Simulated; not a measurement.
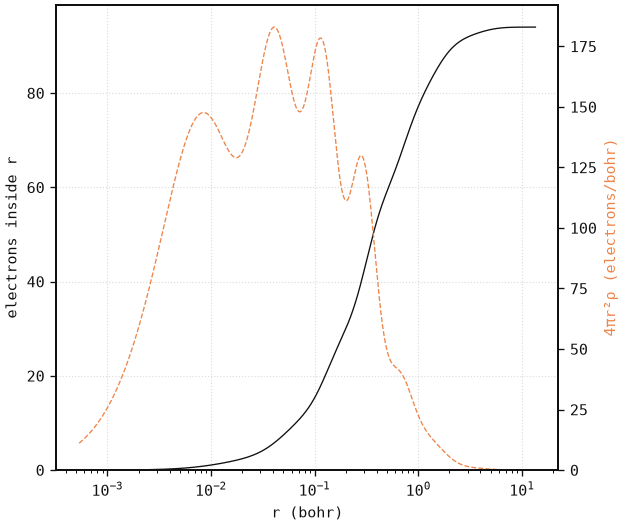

System: atomic plutonium (Pu), configuration [Rn] 5f6 7s2 (5f5/2: 6). Theory: Dirac Kohn-Sham, BLYP, spin-unpolarised, spherical densities, finite nucleus (computed with the in-house radial solver).

The plot shows the number of electrons inside radius r (solid) and the radial density 4πr²ρ (dashed).

**What does the plot show?**

The count levels off at 94 electrons. Half of them lie within 0.339 bohr, 90 % within 1.47 bohr and 99 % within 4.20 bohr. The radial density has minima at 0.0176, 0.0719 and 0.202 bohr, where the count stands at 2.1, 10.9 and 30.2; these part the shells that the density resolves.

Timing: the run behind this took 0.22 s of wall time on one thread (processor not recorded).
